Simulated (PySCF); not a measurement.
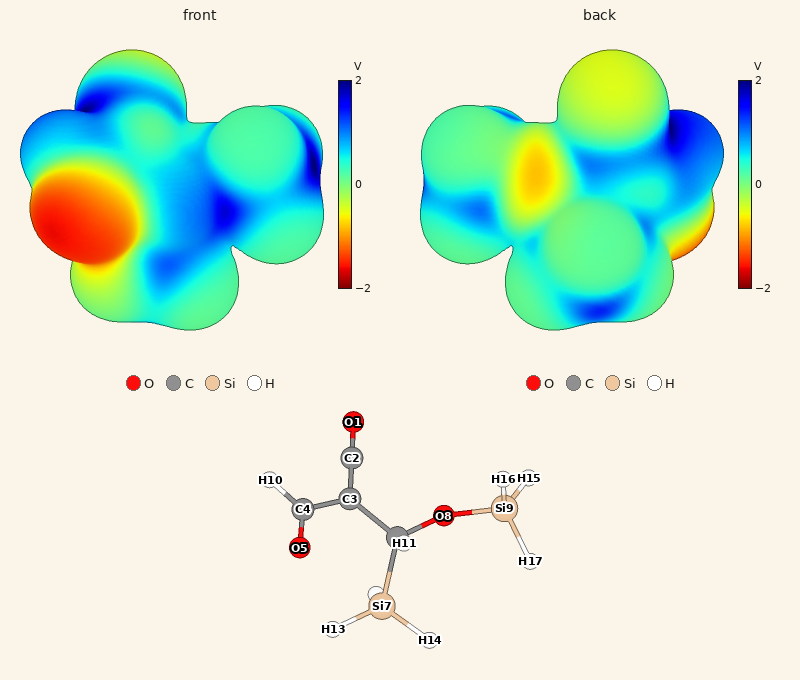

*C₄H₈O₃Si₂. The electrostatic potential painted on the density surface at 0.002 e/bohr³, seen from the front and from behind; red is negative and blue positive. The bare structure is drawn below in the same view.*

Geometry: GFN2-xTB.

The calculation used PBE0/pcSseg-1, SCF density, gas phase, non-relativistic (PySCF).

```xyz
17

O    -0.8620    1.9974   -2.4233
C    -0.9857    1.4210   -1.4286
C    -1.1350    0.7701   -0.3052
C    -2.3485    0.8481    0.4879
O    -2.5166    0.2331    1.5129
C    -0.0258   -0.1109    0.2398
Si   -0.4463   -1.9733    0.0044
O     1.1774    0.1539   -0.4320
Si    2.6428    0.4815    0.1799
H    -3.1203    1.5254    0.0859
H     0.0656    0.1299    1.3054
H    -0.4957   -2.1906   -1.4415
H    -1.7173   -2.2756    0.6469
H     0.6627   -2.7118    0.6076
H     3.3321    0.7931   -1.0601
H     2.5719    1.5998    1.1247
H     3.1938   -0.6791    0.8853
```

### Where is the surface potential most negative and most positive?

The most negative region (about −1.6 V) lies over O5, the most positive (about +1.9 V) over C2 and Si9. O5 is a likely acceptor of a hydrogen bond.

### How polar is the molecule by this calculation?

Its dipole moment is 1.26 D.

The PBE0/pcSseg-1 NMR shielding run behind this (17 atoms in its input) needed 48 s of wall time on one thread of Arm Neoverse V2, with a peak memory of 0.94 GiB. The host was shared with other jobs.
